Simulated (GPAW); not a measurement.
# Magnetic state of Co3 Ru6 Co3 0001 from several starts

Does Co3 Ru6 Co3 0001 prefer parallel or opposed moments, or none?

Main program and level: GPAW 26.7.0; PBE; plane waves with GPAW's PAW setups, scalar-relativistic.

### Step 1. The starting structure

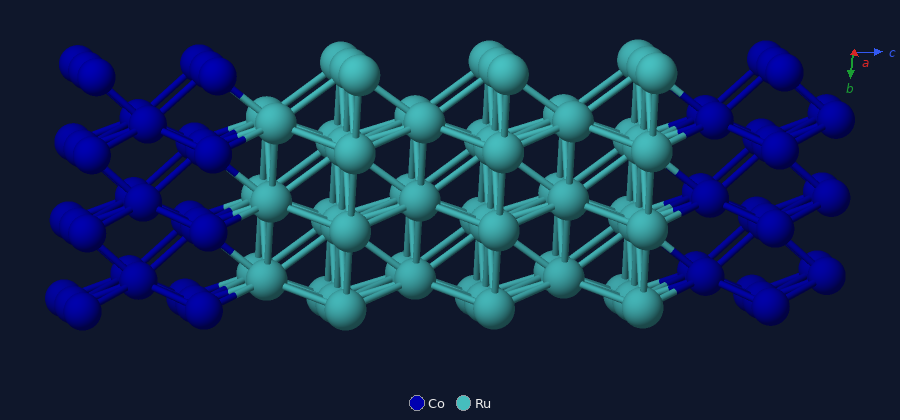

The starting structure, seen from the side, with the c axis across the page (cobalt blue, ruthenium teal). 2×3×1 cells are drawn. Bonds to atoms that aren't drawn are left out. Some periodic images of atoms are drawn too.

The cell holds 12 atoms: 6 Co and 6 Ru. Cell: a = 2.706 Å, b = 2.706 Å, c = 33.620 Å, α = 90.0°, β = 90.0°, γ = 120.0°. ideal sites on the substrate's mesh, layer spacings from atomic volumes, unrelaxed, 12 A of vacuum. Vacuum lies along c.

### Step 2. Start 1: ferro ++++++

Parallel moments need no larger cell; this start tests for a ferromagnetic state only.

Input file order1.py:

```python
import json
import numpy as np
from ase import Atoms
from ase.parallel import paropen, parprint
from gpaw import GPAW

atoms = Atoms(['Co', 'Co', 'Co', 'Ru', 'Ru', 'Ru', 'Ru', 'Ru', 'Ru', 'Co', 'Co', 'Co'],
    cell=[[2.706, 0.0, 0.0],
         [-1.353, 2.343465, 0.0],
         [0.0, 0.0, 33.6198]],
    scaled_positions=[[0.0, 0.0, 0.178466],
         [0.333333, 0.666667, 0.230531],
         [0.0, 0.0, 0.282595],
         [0.333333, 0.666667, 0.340523],
         [0.0, 0.0, 0.404314],
         [0.333333, 0.666667, 0.468105],
         [0.0, 0.0, 0.531895],
         [0.333333, 0.666667, 0.595686],
         [0.0, 0.0, 0.659477],
         [0.333333, 0.666667, 0.717405],
         [0.0, 0.0, 0.769469],
         [0.333333, 0.666667, 0.821534]],
    pbc=True,
    magmoms=[1.8, 1.8, 1.8, 0.0, 0.0, 0.0, 0.0, 0.0, 0.0, 1.8, 1.8, 1.8])
atoms.calc = GPAW(mode={'name': 'pw', 'ecut': 450},
    xc='PBE',
    kpts={'size': (20, 20, 1), 'gamma': True},
    occupations={'name': 'fermi-dirac', 'width': 0.05},
    convergence={'density': 1e-05, 'energy': 1e-05},
    maxiter=250,
    mixer={'name': 'pulay', 'beta': 0.03, 'nmaxold': 8, 'weight': 100},
    symmetry={'tolerance': 1e-4},
    txt='order1.txt')
e = atoms.get_potential_energy(force_consistent=True)
res = {'free_energy': e, 'energy_sigma0': atoms.get_potential_energy(), 'fermi_energy': atoms.calc.get_fermi_level()}
res['moments'] = atoms.get_magnetic_moments().tolist()
res['total'] = atoms.get_magnetic_moment()
parprint('site moments (muB):', np.round(res['moments'], 3))
parprint(f"total moment: {res['total']:.3f} muB")
parprint(f'free energy: {e:.6f} eV')
atoms.calc.write('order1.gpw')
with paropen('results.json', 'w') as f:
    json.dump(res, f)
```

Command:

```sh
$ OMP_NUM_THREADS=1 mpirun -n 8 gpaw python order1.py > order1.log
```

Numbers of over 12 decimals in the logs are rounded to 6 here.

Log:

```text
site moments (muB): [ 1.825  1.719  1.352 -0.005 -0.046  0.01   0.01  -0.046 -0.005  1.352
  1.719  1.825]
total moment: 9.453 muB
free energy: -102.082244 eV

--- order1.txt ---
Input parameters:
  mode=PW(ecut=450),
  convergence={'density': 1e-05, 'energy': 1e-05},
  kpts=MonkhorstPack(size=(20, 20, 1), gamma=True),
  maxiter=250,
  mixer=Pulay(name='pulay', nmaxold=8, beta=0.03, weight=100, sigma=0.015, g_ss=None),
  occupations=Occupations(name='fermi-dirac', width=0.05),
  symmetry=Symmetry(tolerance=0.0001),
  xc=XC(name='PBE')

Diagonalizing LCAO Hamiltonian
Converting LCAO to pw mode

        Co

       Co

        Co

       Ru

        Ru

       Ru

        Ru

       Ru

        Ru

       Co

        Co

       Co

Atoms  # Å, Bohr magnetons
|    | symbol |         x |        y |         z |    initial magnetic moments |
|----|--------|-----------|----------|-----------|-----------------------------|
|  0 |     Co |  0.000000 | 0.000000 |  5.999991 | ( 0.0000,  0.0000,  1.8000) |
|  1 |     Co | -0.000001 | 1.562311 |  7.750406 | ( 0.0000,  0.0000,  1.8000) |
|  2 |     Co |  0.000000 | 0.000000 |  9.500787 | ( 0.0000,  0.0000,  1.8000) |
|  3 |     Ru | -0.000001 | 1.562311 | 11.448315 | ( 0.0000,  0.0000,  0.0000) |
|  4 |     Ru |  0.000000 | 0.000000 | 13.592956 | ( 0.0000,  0.0000,  0.0000) |
|  5 |     Ru | -0.000001 | 1.562311 | 15.737596 | ( 0.0000,  0.0000,  0.0000) |
|  6 |     Ru |  0.000000 | 0.000000 | 17.882204 | ( 0.0000,  0.0000,  0.0000) |
|  7 |     Ru | -0.000001 | 1.562311 | 20.026844 | ( 0.0000,  0.0000,  0.0000) |
|  8 |     Ru |  0.000000 | 0.000000 | 22.171485 | ( 0.0000,  0.0000,  0.0000) |
|  9 |     Co | -0.000001 | 1.562311 | 24.119013 | ( 0.0000,  0.0000,  1.8000) |
| 10 |     Co |  0.000000 | 0.000000 | 25.869394 | ( 0.0000,  0.0000,  1.8000) |
| 11 |     Co | -0.000001 | 1.562311 | 27.619809 | ( 0.0000,  0.0000,  1.8000) |

Unit cell  # Å
| periodic |         x |        y |         z |   lengths |     angles |
|----------|-----------|----------|-----------|-----------|------------|
|      yes |  2.706000 | 0.000000 |  0.000000 |  2.706000 |  90.000000 |
|      yes | -1.353000 | 2.343465 |  0.000000 |  2.706000 |  90.000000 |
|      yes |  0.000000 | 0.000000 | 33.619800 | 33.619800 | 119.999997 |

Number of symmetries: 6

BZ-sampling:
  Number of BZ points: 400
  Number of IBZ points: 44

  Monkhorst-Pack size: [20, 20, 1]
  Monkhorst-Pack shift: [0.025, 0.025, 0.0]

K-points  # in reciprocal-cell coordinates
|     |                                coordinates |     weight |
|-----|--------------------------------------------|------------|
|   0 | ( -0.00000000,  -0.00000000,   0.00000000) | 0.00250000 |
|   1 | (  0.05000000,  -0.00000000,   0.00000000) | 0.01500000 |
|   2 | (  0.10000000,  -0.05000000,   0.00000000) | 0.01500000 |
|   3 | (  0.10000000,  -0.00000000,   0.00000000) | 0.01500000 |
|   4 | (  0.15000000,  -0.05000000,   0.00000000) | 0.03000000 |
|   5 | (  0.15000000,  -0.00000000,   0.00000000) | 0.01500000 |
|   6 | (  0.20000000,  -0.10000000,   0.00000000) | 0.01500000 |
|   7 | (  0.20000000,  -0.05000000,   0.00000000) | 0.03000000 |
|   8 | (  0.20000000,  -0.00000000,   0.00000000) | 0.01500000 |
|   9 | (  0.25000000,  -0.10000000,   0.00000000) | 0.03000000 |
| ... |                                            |            |
|  43 | (  0.50000000,   0.50000000,   0.00000000) | 0.00750000 |

Plane wave coefficients: 4689
Cutoff: 450.000000 eV

Spin-components: 2 (collinear spins)
Bands:           101
Projectors:      72
Spin-degeneracy: 1
Datatype:        complex128

Parallelization:
  kpt:    8
  domain: 1
  band:   1

Density:
  Valence electrons: 150.0
  Components: 2
  Grid points: [ 14  14 168]
  Charge: 0.0  # |e|

Potential:
  Grid points: [ 14  14 168]

species:
  Co:
    name:    Cobalt
    Z:       27.0
    valence: 9
    core:    18
    charge:  0.0  # [|e|]
    compensation charges:
      type: gauss
      rc: 0.32  # [Å]
      lmax: 2
    cutoffs:
      filter: 1.87  # [Å]
      core: 2.55  # [Å]
    projectors
    | kind |    occ | energy [eV] | rcut [Å] |
    |------|--------|-------------|----------|
    |   4s |  2.000 |      -5.469 |    1.005 |
    |   4p |  0.000 |      -1.277 |    1.058 |
    |   3d |  7.000 |      -8.205 |    1.005 |
    |    s |        |      21.742 |    1.005 |
    |    p |        |      25.934 |    1.058 |
    |    d |        |      19.007 |    1.005 |

    Using partial waves for Co as LCAO basis

  Ru:
    name:    Ruthenium
    Z:       44.0
    valence: 16
    core:    28
    charge:  0.0  # [|e|]
    compensation charges:
      type: gauss
      rc: 0.39  # [Å]
      lmax: 2
    cutoffs:
      filter: 2.16  # [Å]
      core: 1.30  # [Å]
    projectors
    | kind |    occ | energy [eV] | rcut [Å] |
    |------|--------|-------------|----------|
    |   4s |  2.000 |     -76.316 |    1.281 |
    |   5s |  1.000 |      -4.236 |    1.281 |
    |   4p |  6.000 |     -46.423 |    1.286 |
    |   5p |  0.000 |      -0.913 |    1.286 |
    |   4d |  7.000 |      -5.203 |    1.254 |
    |    d |        |      22.008 |    1.254 |

    Using partial waves for Ru as LCAO basis

Reference energy: -966887.009332  # eV

eigensolver:
  PPCG
  Converge bands: occupied
  niter=2

density mixing:
  Pulay-Mixer
  Linear mixing parameters: 0.03
  Old densities: 8
  Fourier metric: weight=100, sigma=0.015

occupation numbers:
  Fermi-Dirac:
    width: 0.0500  # eV

poisson solver:
  ecut: 3600.000000  # eV

xc functional:
  name: PBE with 2 nearest neighbor stencil

convergence criteria:
- Maximum integral of absolute [dens]ity change: 1e-05 electrons / valence electron
- Maximum [total energy] change in last 3 cyles: 1e-05 eV / valence electron
- Maximum integral of absolute [eigenst]ate change: 4e-08 eV^2 / valence electron
maximum number of iterations: 250

SCF iterations
|iter     |      energy | eigst |  dens |  magmom |
|---------|-------------|-------|-------|---------|
|iter:   1|       0s | -126.265139 | +0.32 |       | +10.8161|
|iter:   2|      25s | -504.128568 | +0.88 | -0.63 | +10.5417|
|iter:   3|      46s | -120.441310 | +0.23 | -0.34 | +10.4843|
|iter:   4|      68s | -106.959129 | -1.04 | -0.81 | +10.4983|
|iter:   5|      89s | -111.074831 | -1.88 | -1.09 | +10.4587|
|iter:   6|     112s | -106.319670 | -2.35 | -0.83 | +10.4278|
|iter:   7|     136s | -105.881603 | -2.14 | -1.05 | +10.3698|
|iter:   8|     158s | -104.248083 | -1.60 | -1.13 | +10.1053|
|iter:   9|     178s | -103.327210 | -2.26 | -1.19 | +10.0225|
|iter:  10|     201s | -102.164665 | -1.94 | -1.27 |  +9.8615|
[... 44 iterations left out ...]
|iter:  55|    1125s | -102.030297c| -7.65c| -4.39 |  +9.4525|
|iter:  56|    1135s | -102.030298c| -7.94c| -4.51 |  +9.4526|
|iter:  57|    1147s | -102.030297c| -8.34c| -4.62 |  +9.4526|
|iter:  58|    1158s | -102.030297c| -8.52c| -4.68 |  +9.4527|
|iter:  59|    1167s | -102.030297c| -8.71c| -4.74 |  +9.4528|
|iter:  60|    1177s | -102.030297c| -8.76c| -4.80 |  +9.4528|
|iter:  61|    1186s | -102.030297c| -8.91c| -4.89 |  +9.4528|
|iter:  62|    1196s | -102.030297c| -9.16c| -4.96 |  +9.4528|
|iter:  63|    1206s | -102.030297c| -9.31c| -4.99 |  +9.4528|
|iter:  64|    1215s | -102.030297c| -9.08c| -5.02c|  +9.4526|

Converged in 64 steps
Energy contributions relative to reference atoms: (reference = -966887.009332)

Energy contributions:
  Kinetic:          38.875403
  Coulomb:         -51.609157
  Zero:              0.382797
  External:          0.000000
  Xc:              -89.627393
  Entropy:          -0.103893
  Spinorbit:         0.000000
  ----------------------------
  Free energy:    -102.082244
  Extrapolated:   -102.030297

dipole moment: (-40.841986, -34.511599, -0.000104)  # |e|*Ang

Total magnetic moment: (0.000000, 0.000000, 9.452636)

Local magnetic moments
|        x |        y |         z |
|----------|----------|-----------|
| 0.000000 | 0.000000 |  1.824507 |  # Co   0
| 0.000000 | 0.000000 |  1.718722 |  # Co   1
| 0.000000 | 0.000000 |  1.352019 |  # Co   2
| 0.000000 | 0.000000 | -0.005460 |  # Ru   3
| 0.000000 | 0.000000 | -0.045702 |  # Ru   4
| 0.000000 | 0.000000 |  0.009895 |  # Ru   5
| 0.000000 | 0.000000 |  0.009901 |  # Ru   6
| 0.000000 | 0.000000 | -0.045701 |  # Ru   7
| 0.000000 | 0.000000 | -0.005462 |  # Ru   8
| 0.000000 | 0.000000 |  1.351983 |  # Co   9
| 0.000000 | 0.000000 |  1.718715 |  # Co  10
| 0.000000 | 0.000000 |  1.824507 |  # Co  11

Fermi level: 7.054
Eigenvalues  # (at kpt = [-0.000, -0.000, 0.000])
| band index |      eig [eV] | occ [0-1] |      eig [eV] | occ [0-1] |
|------------|---------------|-----------|---------------|-----------|
|          0 |       -66.069 |     1.000 |       -66.078 |     1.000 |
|        ... |               |           |               |           |
|         74 |         5.890 |     1.000 |         6.980 |     0.814 |
|         75 |         5.906 |     1.000 |         6.980 |     0.814 |
|         76 |         5.906 |     1.000 |         7.016 |     0.679 |
|         77 |         6.145 |     1.000 |         7.100 |     0.285 |
|         78 |         6.145 |     1.000 |         7.363 |     0.002 |
|         79 |         6.324 |     1.000 |         7.363 |     0.002 |
|         80 |         6.324 |     1.000 |         7.604 |     0.000 |
|         81 |         6.405 |     1.000 |         7.604 |     0.000 |
|         82 |         6.405 |     1.000 |         7.640 |     0.000 |
|         83 |         6.604 |     1.000 |         7.791 |     0.000 |
|         84 |         6.799 |     0.994 |         7.791 |     0.000 |
|         85 |         6.799 |     0.994 |         8.035 |     0.000 |
|         86 |         7.360 |     0.002 |         8.035 |     0.000 |
|         87 |         7.360 |     0.002 |         8.036 |     0.000 |
|         88 |         7.489 |     0.000 |         8.036 |     0.000 |
|        ... |               |           |               |           |
|        100 |        15.943 |     0.000 |        16.189 |     0.000 |

No gap
No difference between direct/indirect transitions
```

Elapsed: 21 min, on 8 MPI ranks of Intel Xeon at 2.50GHz (Skylake/Cascade Lake), shared host; peak memory 2.8 GiB; 2.5 h of CPU time.

Spin moment in the augmentation sphere by atom:

```csv
atom,spin moment in the augmentation sphere (μB)
Co1,1.82
Co2,1.72
Co3,1.35
Ru4,-0.01
Ru5,-0.05
Ru6,0.01
Ru7,0.01
Ru8,-0.05
Ru9,-0.01
Co10,1.35
Co11,1.72
Co12,1.82
```

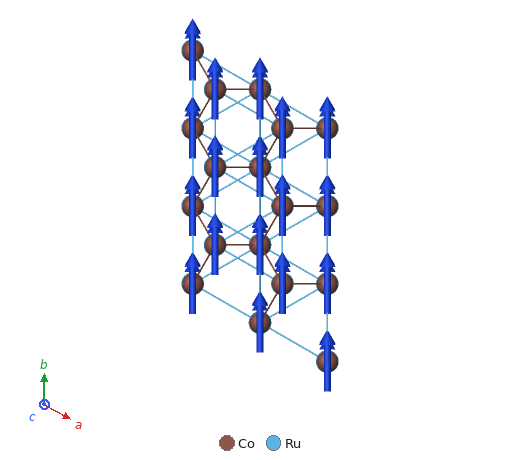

Spin moment in the augmentation sphere as arrows, the longest 1.82 μB. Up and down stand for the sign. Arrows give size and sign along the axis of quantisation, drawn up and down the page. Bonds to atoms that aren't drawn are left out. 2×3×1 cells are drawn. Some periodic images of atoms are drawn too.

This step gave:

| Item | Value |
| --- | --- |
| magnetization | 9.453 μB |
| final state | ferromagnetic |

After 64 cycles the largest moment stands at 1.82 μB.

[end of part 1 of 2]

[Logs and program files are shortened in this print: banners, set-up blocks, solver, clock and traceback lines can be left out without a mark of their own.]

[Logs are printed without paths, hosts, clocks, repeated set-up lines and the standing remarks that a program may print on its own settings, such as how far it seeks lower states.]

[Hosts, paths, dates, database ids (printed as entryN), source tags and the programs' standing remarks are cut or masked in the printed files.]

[Where a cell is said to come from a database of computed structures, the database is the Materials Project.]
